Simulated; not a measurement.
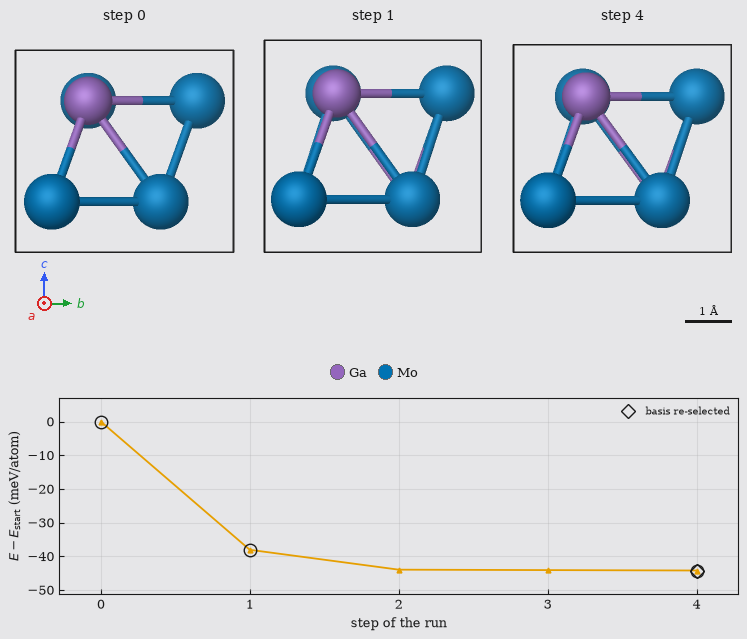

Frames of a relaxation of a crystal of GaMo$_{3}$ (built on the Ni3Sn (D0_19)_194 type) (coarse preliminary run), marked on the history of the run. Style: ball-and-stick. Shown: the cell of the calculation, along the a axis.

Case: Ni3Sn (D0_19) type (P6_3/mmc, No. 194).

Theory: DFT PBE, scalar-relativistic, plane waves, PAW. Settings: plane-wave cutoff 420 eV; k-point mesh 6 × 6 × 4; occupations gaussian; smearing width 0.1 eV; no spin polarisation; cell and atoms relaxed; force threshold 0.04 eV/Å; at most 70 steps.

### What happens along the run?

The largest moves relative to the cell, 0.077 Å, are those of Mo atoms. Ga stays in place. The drawn cell changes as follows: a = b 5.591 → 5.587 Å (−0.1 %), c 4.487 → 4.613 Å (+2.8 %); the volume changes by +2.7 %. Among the contacts that change: Mo–Mo 2.801 → 2.665 Å, Mo–Mo 2.790 → 2.921 Å, Ga–Mo 2.762 → 2.857 Å, Mo–Mo 2.766 → 2.773 Å. The space group stays P6_3/mmc (No. 194). The energy falls by 44.2 meV per atom in 3 accepted moves (4 points after the start). The largest force component goes from 0.94 to 0.00069 eV/Å. The pressure goes from 3.95 to 0.09 GPa. At 1 point the geometry stayed and the basis and grid were re-selected for the new cell (energy shift of 0.1 meV per atom at most each time). From step 0 to 1: Mo atoms move most (0.08 Å), volume +3.5 %, energy −38.1 meV per atom. From step 1 to 4: volume −0.8 %, energy −6.1 meV per atom.

Time and hardware: the PBE cell relaxation behind this (8 atoms in its input) needed 58 s of wall time on one thread of Arm Neoverse V1, with a peak memory of 0.47 GiB. Command: `dft run input.yaml --threads 1 --pin off --max-ram 2560MiB --backend cpu --events-out ev --progress --plain --runs-dir out`. The host was shared with other jobs. The program was a development build.
